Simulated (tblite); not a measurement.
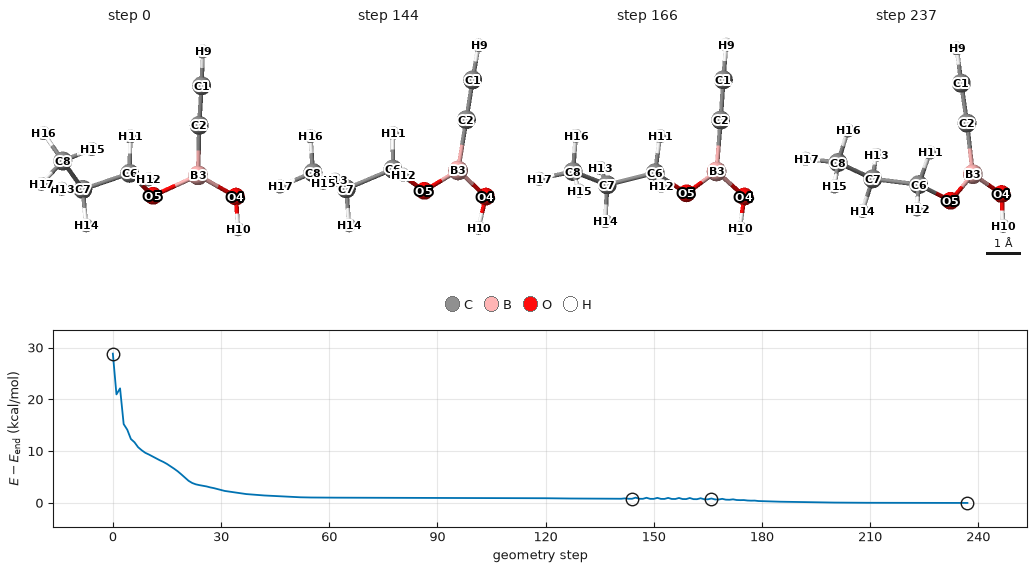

Frames of a relaxation of C$_{5}$H$_{9}$BO$_{2}$, marked on the history of the run. A ball-and-stick model, seen from a free direction.

Computed with tblite 0.8.0, GFN2-xTB geometry optimisation, gas phase. 

> Describe the path.

The energy falls by 28.8 kcal/mol in 237 geometry steps. H11 moves most after the best rigid fit: 1.64 Å. By element the largest moves are H 1.64 Å, O 1.09 Å, C 0.97 Å, B 0.09 Å. Some distances before and after: B3–O5 1.475 → 1.362 Å, B3–O4 1.434 → 1.352 Å, C7–H14 1.133 → 1.092 Å, C6–C7 1.490 → 1.529 Å. Among the angles between lasting bonds that change: B3–O5–C6 106.6° → 123.7°, C2–B3–O5 114.3° → 123.2°, C6–C7–H13 115.7° → 108.2°. Groups turn about O5–C6 by about 95°, B3–O4 by about 35°, C7–C8 by about 30°. The run took 4.7 s on 1 thread of Intel(R) Xeon(R) Processor @ 2.50GHz (shared host). From step 0 to 144: H15 moves most (1.36 Å), energy −28.0 kcal/mol. From step 144 to 166: H atoms move most (0.42 Å), energy +0.05 kcal/mol. From step 166 to 237: H9 moves most (0.93 Å), energy −0.86 kcal/mol.

```csv
step,"E − E(0), kcal/mol"
0,0.00
1,-7.87
2,-6.71
3,-13.61
4,-14.70
5,-16.49
6,-17.12
7,-18.07
8,-18.66
9,-19.16
10,-19.49
22,-24.98
34,-26.82
46,-27.54
58,-27.80
70,-27.84
82,-27.86
94,-27.88
106,-27.89
118,-27.92
129,-27.99
141,-28.03
153,-28.06
165,-28.14
177,-28.40
189,-28.65
201,-28.78
213,-28.81
225,-28.82
237,-28.84
```
